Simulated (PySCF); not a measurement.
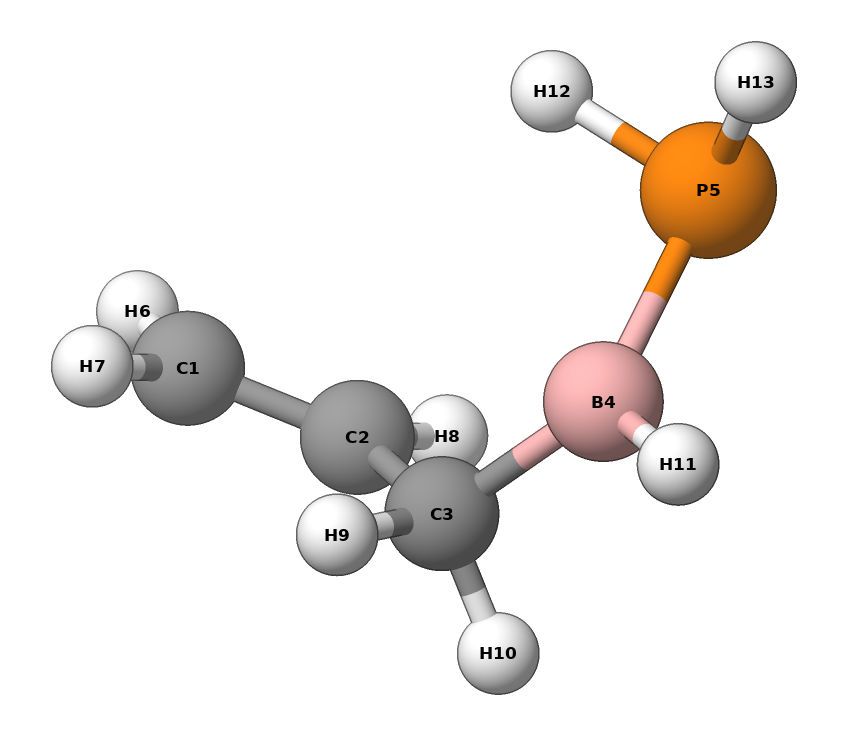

The atoms are numbered. The geometry was computed by an optimisation with PBE0-D3(BJ)/def2-SVP. No frequency run is at hand to confirm it as a minimum.

Estimate the angles C1–C2–C3, C1–C2–H8, C2–C3–B4, C2–C3–H9, C2–C3–H10, C3–C2–H8, C3–B4–P5, C3–B4–H11, B4–C3–H9, B4–C3–H10, B4–P5–H12, B4–P5–H13.

```csv
angle,degrees
C1–C2–C3,126.1
C1–C2–H8,118.3
C2–C3–B4,117.7
C2–C3–H9,111.4
C2–C3–H10,110.8
C3–C2–H8,115.6
C3–B4–P5,123.4
C3–B4–H11,118.7
B4–C3–H9,106.4
B4–C3–H10,105.5
B4–P5–H12,102.7
B4–P5–H13,102.6
```

Timing: the PBE0-D3(BJ)/def2-SVP geometry optimisation behind this took 29 s of wall time on one thread of Intel Xeon at 2.6 GHz. Shared host.
